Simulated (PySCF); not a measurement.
# C2H9OPSi: core binding energies at several levels of theory

Aim: compute the core binding energies of C2H9OPSi (`CC[Si@@H](O)P`) at several levels, and see how far they spread and what each costs.

Computed with PySCF 2.14.0, with density-fitted response routines of our own, on a single molecule in the gas phase. Atoms count from 0, in the outputs and in this text.

### Step 1. The molecule as given

14 atoms, charge 0, multiplicity 1; geometry from: GFN2-xTB. The atoms were then displaced at random by about 0.01 Å, so the start is not that level's minimum.

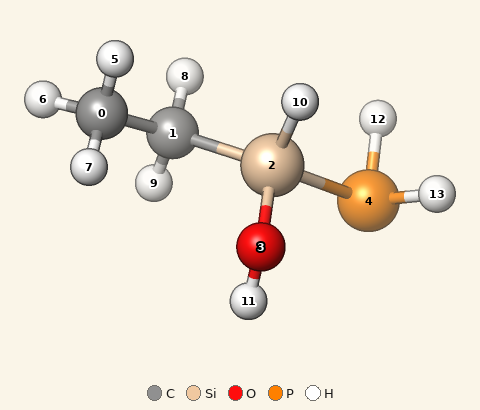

As it starts; carbon grey, silicon light orange, oxygen red, phosphorus orange, hydrogen white, atoms numbered.

### Step 2. Geometry optimisation at PBE0-D3(BJ)/def2-SVP

The job: settings as JSON, then the geometry in Å.

```
{"job": {"xc": "PBE0", "basis": "def2-SVP", "d3": "d3bj", "grid": 1, "shake": 0.01, "kind": "geom"}, "charge": 0, "multiplicity": 1}
C     -2.055800     0.131980     0.021580
C     -0.692620     0.765640    -0.112230
Si     0.679990    -0.541540    -0.058400
O      0.558660    -1.672870    -1.207580
P      2.632820     0.551020    -0.416530
H     -2.199240    -0.312780     0.985310
H     -2.840470     0.914200    -0.087870
H     -2.215360    -0.594610    -0.752020
H     -0.548280     1.511990     0.701530
H     -0.626010     1.319140    -1.042170
H      0.624330    -1.384840     1.151000
H      0.648420    -1.481820    -2.124620
H      2.604760     1.233270     0.794080
H      3.421630    -0.453860     0.085420
```

Run with:

```bash
$ OMP_NUM_THREADS=1 python probes_run.py task.json out
```

This one command runs all jobs of the session in turn.

Log:

```text
step   0  E = -787.00569400  max force = 0.030648
step   1  E = -787.01291181  max force = 0.004196
step   2  E = -787.01346885  max force = 0.001921
step   3  E = -787.01351476  max force = 0.000676
step   4  E = -787.01352474  max force = 0.000254
optimisation converged
```

Wall time 28 s (1 thread of Arm Neoverse V1, shared host); peak memory 0.51 GiB.

Step by step:

| step | energy from step 0 (eV) | largest force component (eV/Å) |
| --- | --- | --- |
| 0 | 0.0000 | 1.5760 |
| 1 | -0.1964 | 0.2158 |
| 2 | -0.2116 | 0.0988 |
| 3 | -0.2128 | 0.0348 |
| 4 | -0.2131 | 0.0131 |

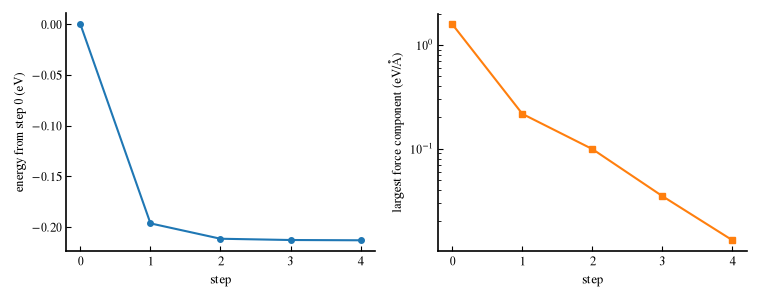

Energy and force, step by step.

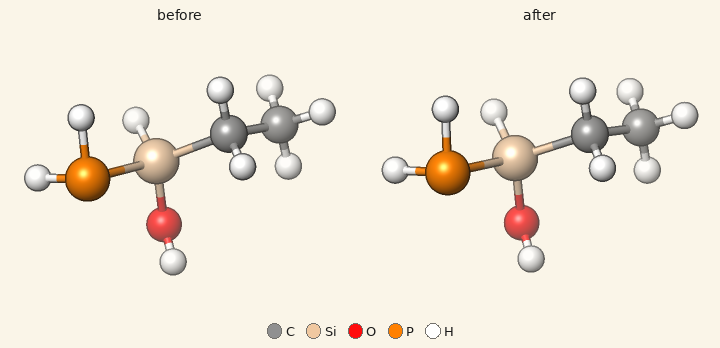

The geometry before (left) and after (right).

Distances of close pairs at the start and the end, largest changes first:

```
  bond  before (Å)  after (Å)  change (Å)
P4–H13       1.373      1.428      +0.055
Si2–O3       1.617      1.672      +0.055
P4–H12       1.390      1.429      +0.039
 C0–H5       1.071      1.101      +0.030
 C0–H7       1.073      1.101      +0.028
 C1–H9       1.084      1.105      +0.021
O3–H11       0.941      0.962      +0.021
 C0–C1       1.509      1.527      +0.018
```

The final coordinates are the input of the step that follows.

```
                         at the end point                value
  point group (found at 0.08 Å tolerance)                   C1
rotational constants (GHz, main isotopes)  4.812, 1.691, 1.363
                        dipole moment (D)                 1.13
```

### Step 3. Core holes by ΔSCF: SCAN, X2C

The job: settings as JSON, then the geometry in Å.

```
{"job": {"kind": "xps"}, "charge": 0, "multiplicity": 1}
C     -1.989563     0.027699     0.239744
C     -0.623936     0.705042     0.149595
Si     0.808703    -0.505444     0.266502
O      0.699308    -1.708197    -0.889834
P      2.731541     0.659428    -0.046566
H     -2.124997    -0.475859     1.209936
H     -2.814504     0.747736     0.123047
H     -2.102057    -0.741463    -0.540004
H     -0.503246     1.461773     0.945492
H     -0.523874     1.258370    -0.801586
H      0.769067    -1.238714     1.564227
H      0.797852    -1.431001    -1.805437
H      2.604649     1.365230     1.189828
H      3.563141    -0.360601     0.506616
```

Level: delta-SCF UKS SCAN, pcX-2 on the ionised atom, pcseg-1 elsewhere, spin-free X2C.

Log:

```text
ground state, core basis on atom 0 (C), 154 functions
  cycle   1  E = -788.88429141  |g| = 7.80e-01
  cycle   2  E = -788.61045200  |g| = 1.38e+00
  cycle   3  E = -789.00894280  |g| = 1.78e-01
  cycle   4  E = -789.01630119  |g| = 5.68e-02
  cycle   5  E = -789.01710358  |g| = 1.56e-02
  cycle   6  E = -789.01716894  |g| = 3.93e-03
  cycle   7  E = -789.01717500  |g| = 1.39e-03
  cycle   8  E = -789.01717526  |g| = 3.35e-04
  E(ground) = -789.07876706 Eh
hole in C 1s of atom 0
  cycle   1  E = -777.77397194  |g| = 1.50e+00
  cycle   2  E = -776.77916865  |g| = 1.94e+00
  cycle   3  E = -778.26335071  |g| = 3.63e-01
  cycle   4  E = -778.31686449  |g| = 1.65e-01
  cycle   5  E = -778.33269606  |g| = 6.25e-02
  cycle   6  E = -778.33459020  |g| = 2.07e-02
  cycle   7  E = -778.33476151  |g| = 1.08e-02
  cycle   8  E = -778.33482198  |g| = 3.64e-03
  cycle   9  E = -778.33482867  |g| = 1.56e-03
  cycle  10  E = -778.33483078  |g| = 6.43e-04
  cycle  11  E = -778.33483257  |g| = 1.80e-04
  E(ion) = -778.39538620 Eh   <S^2> = 0.7687   hole on atom = 1.000   binding energy = 290.710 eV
ground state, core basis on atom 1 (C), 154 functions
  cycle   1  E = -789.01839854  |g| = 5.92e-02
  cycle   2  E = -789.01833331  |g| = 2.65e-02
  cycle   3  E = -789.01839506  |g| = 2.12e-02
  cycle   4  E = -789.01850876  |g| = 1.47e-03
  cycle   5  E = -789.01850805  |g| = 2.78e-04
  E(ground) = -789.08040665 Eh
hole in C 1s of atom 1
  cycle   1  E = -777.77731747  |g| = 1.51e+00
  cycle   2  E = -776.96975116  |g| = 1.90e+00
  cycle   3  E = -778.29179036  |g| = 3.75e-01
  cycle   4  E = -778.32958969  |g| = 2.44e-01
  cycle   5  E = -778.35240101  |g| = 7.21e-02
  cycle   6  E = -778.35422852  |g| = 1.81e-02
  cycle   7  E = -778.35441844  |g| = 7.09e-03
  cycle   8  E = -778.35445763  |g| = 1.89e-03
  cycle   9  E = -778.35446083  |g| = 8.95e-04
  cycle  10  E = -778.35446117  |g| = 4.09e-04
  E(ion) = -778.41488905 Eh   <S^2> = 0.7685   hole on atom = 1.000   binding energy = 290.224 eV
ground state, core basis on atom 2 (Si), 165 functions
  cycle   1  E = -789.11904238  |g| = 2.88e-01
  cycle   2  E = -789.11906800  |g| = 4.67e-02
  cycle   3  E = -789.11897777  |g| = 4.13e-02
  cycle   4  E = -789.11934284  |g| = 7.97e-03
  cycle   5  E = -789.11936205  |g| = 8.69e-04
  cycle   6  E = -789.11936370  |g| = 1.90e-04
  E(ground) = -789.13981347 Eh
hole in Si 1s of atom 2
  cycle   1  E = -720.17557749  |g| = 4.35e+00
  cycle   2  E = -719.94338613  |g| = 2.30e+00
  cycle   3  E = -720.54441492  |g| = 1.01e+00
  cycle   4  E = -721.16704791  |g| = 3.61e-01
  cycle   5  E = -721.23085446  |g| = 1.62e-01
  cycle   6  E = -721.23958141  |g| = 6.95e-02
  cycle   7  E = -721.24166142  |g| = 1.47e-02
  cycle   8  E = -721.24182427  |g| = 4.47e-03
  cycle   9  E = -721.24183589  |g| = 1.61e-03
  cycle  10  E = -721.24183738  |g| = 4.48e-04
  E(ion) = -721.26987788 Eh   <S^2> = 0.7524   hole on atom = 1.000   binding energy = 1846.835 eV
hole in Si 2p of atom 2
  cycle   1  E = -784.83747331  |g| = 1.24e+00
  cycle   2  E = -784.45436217  |g| = 1.30e+00
  cycle   3  E = -785.07312363  |g| = 3.80e-01
  cycle   4  E = -785.16210818  |g| = 1.21e-01
  cycle   5  E = -785.16686479  |g| = 7.48e-02
  cycle   6  E = -785.16925583  |g| = 1.53e-02
  cycle   7  E = -785.16937650  |g| = 4.91e-03
  cycle   8  E = -785.16939408  |g| = 1.32e-03
  cycle   9  E = -785.16939501  |g| = 3.56e-04
  E(ion) = -785.20058594 Eh   <S^2> = 0.7519   hole on atom = 1.002   binding energy = 107.192 eV
  2p3/2 = 106.951 eV   2p1/2 = 107.575 eV
ground state, core basis on atom 3 (O), 154 functions
  cycle   1  E = -789.04888949  |g| = 9.95e-02
  cycle   2  E = -789.04822561  |g| = 7.26e-02
  cycle   3  E = -789.04863118  |g| = 5.86e-02
  cycle   4  E = -789.04923633  |g| = 6.20e-03
  cycle   5  E = -789.04925286  |g| = 8.21e-04
  cycle   6  E = -789.04924861  |g| = 1.54e-04
  E(ground) = -789.10898134 Eh
hole in O 1s of atom 3
  cycle   1  E = -768.44418064  |g| = 2.22e+00
  cycle   2  E = -766.41196030  |g| = 2.53e+00
  cycle   3  E = -768.96979293  |g| = 6.99e-01
  cycle   4  E = -769.21185870  |g| = 2.62e-01
  cycle   5  E = -769.25405598  |g| = 1.12e-01
  cycle   6  E = -769.26299345  |g| = 2.29e-02
  cycle   7  E = -769.26332227  |g| = 8.04e-03
  cycle   8  E = -769.26335796  |g| = 3.06e-03
  cycle   9  E = -769.26336325  |g| = 9.77e-04
  cycle  10  E = -769.26336566  |g| = 3.18e-04
  E(ion) = -769.32326657 Eh   <S^2> = 0.7616   hole on atom = 1.000   binding energy = 538.397 eV
ground state, core basis on atom 4 (P), 165 functions
  cycle   1  E = -789.12930143  |g| = 3.46e-01
  cycle   2  E = -789.12740046  |g| = 1.23e-01
  cycle   3  E = -789.12432285  |g| = 1.77e-01
  cycle   4  E = -789.13037052  |g| = 1.17e-02
  cycle   5  E = -789.13041517  |g| = 2.84e-03
  cycle   6  E = -789.13041503  |g| = 3.02e-04
  E(ground) = -789.16233620 Eh
hole in P 1s of atom 4
  cycle   1  E = -708.97855840  |g| = 4.72e+00
  cycle   2  E = -707.60116609  |g| = 2.48e+00
  cycle   3  E = -705.34812470  |g| = 2.16e+00
  cycle   4  E = -710.10823588  |g| = 2.32e-01
  cycle   5  E = -710.11379410  |g| = 1.91e-01
  cycle   6  E = -710.13049878  |g| = 5.41e-02
  cycle   7  E = -710.13152210  |g| = 2.60e-02
  cycle   8  E = -710.13181477  |g| = 6.09e-03
  cycle   9  E = -710.13183545  |g| = 1.30e-03
  cycle  10  E = -710.13183526  |g| = 3.64e-04
  E(ion) = -710.16387567 Eh   <S^2> = 0.7520   hole on atom = 1.000   binding energy = 2149.658 eV
hole in P 2p of atom 4
  cycle   1  E = -783.71557992  |g| = 1.38e+00
  cycle   2  E = -782.41176306  |g| = 1.65e+00
  cycle   3  E = -783.83314791  |g| = 6.46e-01
  cycle   4  E = -784.09501021  |g| = 1.76e-01
  cycle   5  E = -784.10340666  |g| = 1.14e-01
  cycle   6  E = -784.10809395  |g| = 5.02e-02
  cycle   7  E = -784.10916616  |g| = 1.25e-02
  cycle   8  E = -784.10924832  |g| = 3.88e-03
  cycle   9  E = -784.10926011  |g| = 1.50e-03
  cycle  10  E = -784.10926053  |g| = 4.54e-04
  E(ion) = -784.15088945 Eh   <S^2> = 0.7535   hole on atom = 1.002   binding energy = 136.368 eV
  2p3/2 = 136.134 eV   2p1/2 = 137.025 eV
```

Wall time 42 s (1 thread of Arm Neoverse V1, shared host); peak memory 0.64 GiB.

The holes in one table. −ε is the ground-state orbital energy:

```csv
hole,stands for,environment,ΔSCF (eV; 2p as the shell's mean),−ε (eV),⟨S²⟩
C1s on C0,C0,methyl carbon,290.71,273.6,0.769
C1s on C1,C1,sp3 CH2 bonded to Si,290.22,273.5,0.769
Si1s on Si2,Si2,"silicon bonded to C, O, P, H",1846.84,1793.9,0.752
Si2p on Si2,Si2,"silicon bonded to C, O, P, H",107.16,96.6,0.752
O1s on O3,O3,"oxygen bonded to Si, H",538.40,516.7,0.762
P1s on P4,P4,"phosphorus bonded to Si, 2 H",2149.66,2092.5,0.752
P2p on P4,P4,"phosphorus bonded to Si, 2 H",136.43,125.5,0.754
```

With the spin-orbit splitting: Si2 2p3/2 106.95, 2p1/2 107.58 eV; P4 2p3/2 136.13, 2p1/2 137.03 eV. The table gives each 2p level as the mean over the whole 2p shell (two parts 2p3/2, one part 2p1/2), which differs a little from the single hole in the log.

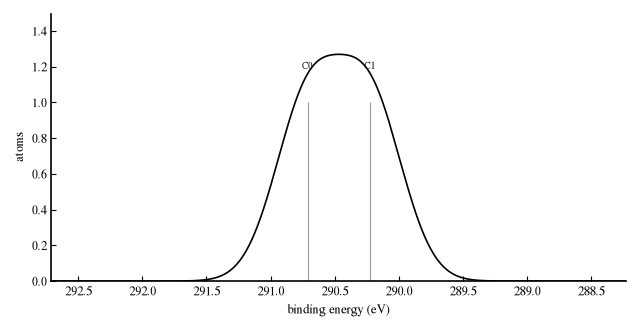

The C1s photoelectron lines, weighted by the number of atoms. Lines are broadened to a width of 0.60 eV (Gaussian).

### Step 4. Core-electron binding energies: B3LYP, X2C

Same as in step 3 but for these lines:

```diff
@@ -1,2 +1,2 @@
-{"job": {"kind": "xps"}, "charge": 0, "multiplicity": 1}
+{"job": {"kind": "xps", "xc": "B3LYP"}, "charge": 0, "multiplicity": 1}
 C     -1.989563     0.027699     0.239744
```

Level: delta-SCF UKS B3LYP, pcX-2 on the ionised atom, pcseg-1 elsewhere, spin-free X2C.

Log:

```text
ground state, core basis on atom 0 (C), 154 functions
  cycle   1  E = -789.01181527  |g| = 7.57e-01
  cycle   2  E = -788.80529424  |g| = 1.27e+00
  cycle   3  E = -789.12613139  |g| = 1.20e-01
  cycle   4  E = -789.12913452  |g| = 4.89e-02
  cycle   5  E = -789.12971580  |g| = 9.45e-03
  cycle   6  E = -789.12974082  |g| = 2.32e-03
  cycle   7  E = -789.12974356  |g| = 4.83e-04
  E(ground) = -789.12931183 Eh
hole in C 1s of atom 0
  cycle   1  E = -777.88978335  |g| = 1.51e+00
  cycle   2  E = -777.41031007  |g| = 1.70e+00
  cycle   3  E = -778.41511587  |g| = 2.56e-01
  cycle   4  E = -778.44100815  |g| = 5.65e-02
  cycle   5  E = -778.44217808  |g| = 3.13e-02
  cycle   6  E = -778.44255526  |g| = 7.02e-03
  cycle   7  E = -778.44257934  |g| = 2.07e-03
  cycle   8  E = -778.44258459  |g| = 9.10e-04
  cycle   9  E = -778.44258463  |g| = 4.26e-04
  E(ion) = -778.44219319 Eh   <S^2> = 0.7599   hole on atom = 1.000   binding energy = 290.811 eV
ground state, core basis on atom 1 (C), 154 functions
  cycle   1  E = -789.13070083  |g| = 4.18e-02
  cycle   2  E = -789.13067756  |g| = 1.61e-02
  cycle   3  E = -789.13067859  |g| = 1.61e-02
  cycle   4  E = -789.13073925  |g| = 1.90e-03
  cycle   5  E = -789.13073926  |g| = 2.57e-04
  E(ground) = -789.13035695 Eh
hole in C 1s of atom 1
  cycle   1  E = -777.89408951  |g| = 1.52e+00
  cycle   2  E = -777.28872182  |g| = 1.80e+00
  cycle   3  E = -778.42718621  |g| = 2.91e-01
  cycle   4  E = -778.45356528  |g| = 1.58e-01
  cycle   5  E = -778.46275889  |g| = 4.05e-02
  cycle   6  E = -778.46338688  |g| = 7.69e-03
  cycle   7  E = -778.46342425  |g| = 2.09e-03
  cycle   8  E = -778.46342911  |g| = 7.44e-04
  cycle   9  E = -778.46342928  |g| = 2.55e-04
  E(ion) = -778.46311257 Eh   <S^2> = 0.7600   hole on atom = 1.000   binding energy = 290.271 eV
ground state, core basis on atom 2 (Si), 165 functions
  cycle   1  E = -789.20378176  |g| = 1.66e-01
  cycle   2  E = -789.20387213  |g| = 4.37e-02
  cycle   3  E = -789.20396496  |g| = 2.71e-02
  cycle   4  E = -789.20411488  |g| = 5.01e-03
  cycle   5  E = -789.20412184  |g| = 9.71e-04
  cycle   6  E = -789.20412125  |g| = 1.48e-04
  E(ground) = -789.20406563 Eh
hole in Si 1s of atom 2
  cycle   1  E = -720.29877644  |g| = 4.39e+00
  cycle   2  E = -720.36469978  |g| = 2.16e+00
  cycle   3  E = -720.95951320  |g| = 8.38e-01
  cycle   4  E = -721.33076415  |g| = 3.16e-01
  cycle   5  E = -721.37731768  |g| = 1.26e-01
  cycle   6  E = -721.38334183  |g| = 3.00e-02
  cycle   7  E = -721.38376694  |g| = 5.81e-03
  cycle   8  E = -721.38379125  |g| = 1.06e-03
  cycle   9  E = -721.38379135  |g| = 2.90e-04
  E(ion) = -721.38373043 Eh   <S^2> = 0.7518   hole on atom = 1.000   binding energy = 1845.485 eV
hole in Si 2p of atom 2
  cycle   1  E = -784.92979452  |g| = 1.24e+00
  cycle   2  E = -784.75115984  |g| = 1.16e+00
  cycle   3  E = -785.21659891  |g| = 2.84e-01
  cycle   4  E = -785.26192733  |g| = 9.82e-02
  cycle   5  E = -785.26469389  |g| = 5.49e-02
  cycle   6  E = -785.26603916  |g| = 5.93e-03
  cycle   7  E = -785.26606014  |g| = 1.30e-03
  cycle   8  E = -785.26606204  |g| = 4.12e-04
  E(ion) = -785.26599459 Eh   <S^2> = 0.7522   hole on atom = 1.002   binding energy = 107.160 eV
  2p3/2 = 106.920 eV   2p1/2 = 107.540 eV
ground state, core basis on atom 3 (O), 154 functions
  cycle   1  E = -789.16052755  |g| = 6.91e-02
  cycle   2  E = -789.16035030  |g| = 4.29e-02
  cycle   3  E = -789.16048851  |g| = 3.50e-02
  cycle   4  E = -789.16069568  |g| = 3.83e-03
  cycle   5  E = -789.16070200  |g| = 3.57e-04
  E(ground) = -789.16070741 Eh
hole in O 1s of atom 3
  cycle   1  E = -768.57042655  |g| = 2.23e+00
  cycle   2  E = -767.29026433  |g| = 2.44e+00
  cycle   3  E = -769.23330204  |g| = 4.94e-01
  cycle   4  E = -769.35081058  |g| = 2.06e-01
  cycle   5  E = -769.38062462  |g| = 5.96e-02
  cycle   6  E = -769.38286793  |g| = 1.17e-02
  cycle   7  E = -769.38295193  |g| = 3.98e-03
  cycle   8  E = -769.38296051  |g| = 1.41e-03
  cycle   9  E = -769.38296176  |g| = 5.79e-04
  cycle  10  E = -769.38296149  |g| = 1.80e-04
  E(ion) = -769.38309551 Eh   <S^2> = 0.7567   hole on atom = 1.000   binding energy = 538.176 eV
ground state, core basis on atom 4 (P), 165 functions
  cycle   1  E = -789.22367860  |g| = 1.95e-01
  cycle   2  E = -789.22334585  |g| = 6.81e-02
  cycle   3  E = -789.22297614  |g| = 7.73e-02
  cycle   4  E = -789.22407951  |g| = 7.53e-03
  cycle   5  E = -789.22408771  |g| = 1.08e-03
  cycle   6  E = -789.22408740  |g| = 2.15e-04
  E(ground) = -789.22387998 Eh
hole in P 1s of atom 4
  cycle   1  E = -709.14380806  |g| = 4.76e+00
  cycle   2  E = -709.43789323  |g| = 2.10e+00
  cycle   3  E = -709.99414603  |g| = 7.45e-01
  cycle   4  E = -710.24043112  |g| = 3.17e-01
  cycle   5  E = -710.28238010  |g| = 1.30e-01
  cycle   6  E = -710.28897242  |g| = 2.12e-02
  cycle   7  E = -710.28914028  |g| = 9.94e-03
  cycle   8  E = -710.28918933  |g| = 1.93e-03
  cycle   9  E = -710.28919191  |g| = 2.38e-04
  E(ion) = -710.28900265 Eh   <S^2> = 0.7517   hole on atom = 1.000   binding energy = 2147.927 eV
hole in P 2p of atom 4
  cycle   1  E = -783.83506262  |g| = 1.37e+00
  cycle   2  E = -783.81850522  |g| = 1.10e+00
  cycle   3  E = -784.19201973  |g| = 2.24e-01
  cycle   4  E = -784.21224930  |g| = 1.28e-01
  cycle   5  E = -784.21801668  |g| = 3.88e-02
  cycle   6  E = -784.21870975  |g| = 8.68e-03
  cycle   7  E = -784.21874550  |g| = 1.66e-03
  cycle   8  E = -784.21874718  |g| = 5.27e-04
  cycle   9  E = -784.21874746  |g| = 1.14e-04
  E(ion) = -784.21855092 Eh   <S^2> = 0.7524   hole on atom = 1.002   binding energy = 136.202 eV
  2p3/2 = 135.967 eV   2p1/2 = 136.852 eV
```

It took 53 s on 1 thread of Arm Neoverse V1, shared host; peak memory 0.69 GiB.

The holes in one table. −ε is the ground-state orbital energy:

```csv
hole,stands for,environment,ΔSCF (eV; 2p as the shell's mean),−ε (eV),⟨S²⟩
C1s on C0,C0,methyl carbon,290.81,276.9,0.760
C1s on C1,C1,sp3 CH2 bonded to Si,290.27,276.9,0.760
Si1s on Si2,Si2,"silicon bonded to C, O, P, H",1845.49,1803.4,0.752
Si2p on Si2,Si2,"silicon bonded to C, O, P, H",107.13,99.2,0.752
O1s on O3,O3,"oxygen bonded to Si, H",538.18,520.9,0.757
P1s on P4,P4,"phosphorus bonded to Si, 2 H",2147.93,2102.0,0.752
P2p on P4,P4,"phosphorus bonded to Si, 2 H",136.26,127.8,0.752
```

With the spin-orbit splitting: Si2 2p3/2 106.92, 2p1/2 107.54 eV; P4 2p3/2 135.97, 2p1/2 136.85 eV. The table gives each 2p level as the mean over the whole 2p shell (two parts 2p3/2, one part 2p1/2), which differs a little from the single hole in the log.

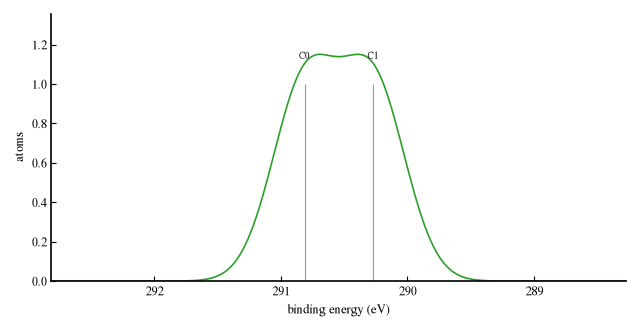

The C1s photoelectron lines, weighted by the number of atoms. Lines are broadened to a width of 0.60 eV (Gaussian).

[end of part 1 of 4]
